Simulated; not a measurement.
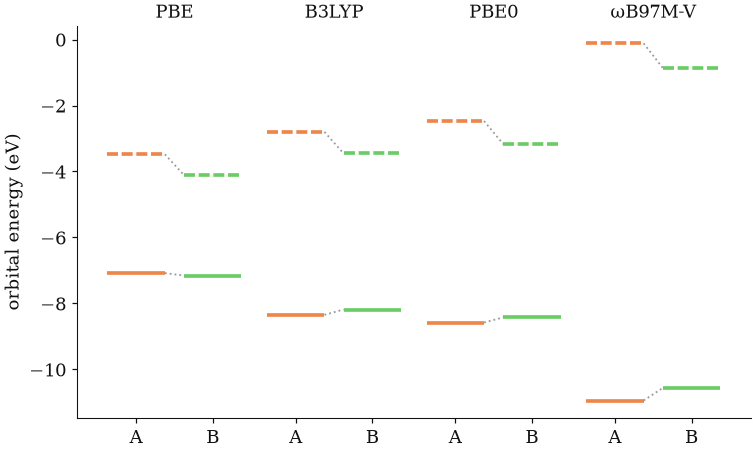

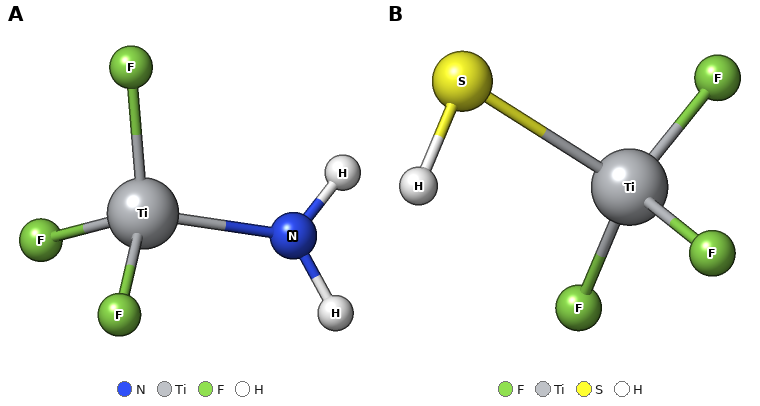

One change: A, TiNH₂F₃ (SMILES [NH2][Ti]([F])([F])[F]), becomes B, TiHSF₃ (SMILES [F][Ti]([F])([F])[SH]). NH₂ on Ti is replaced by SH. HOMO (solid) and LUMO (dashed) computed in def2-TZVPP at PBE0-D4/def2-TZVP geometries, both minima by their frequencies, gas phase.

> What does the change do to HOMO and LUMO?

PBE: the HOMO falls by 0.07 eV, the LUMO falls by 0.63 eV, and the separation goes from 3.60 to 3.04 eV. B3LYP: the HOMO rises by 0.16 eV, the LUMO falls by 0.65 eV, and the separation goes from 5.55 to 4.73 eV. PBE0: the HOMO rises by 0.16 eV, the LUMO falls by 0.70 eV, and the separation goes from 6.11 to 5.25 eV. ωB97M-V: the HOMO rises by 0.38 eV, the LUMO falls by 0.75 eV, and the separation goes from 10.83 to 9.70 eV.

> Do the functionals agree on the effect?

Not on every direction; the HOMO shift lies between −0.07 and 0.38 eV and the LUMO shift between −0.75 and −0.63 eV, while the separations themselves differ by up to 7.2 eV between functionals.
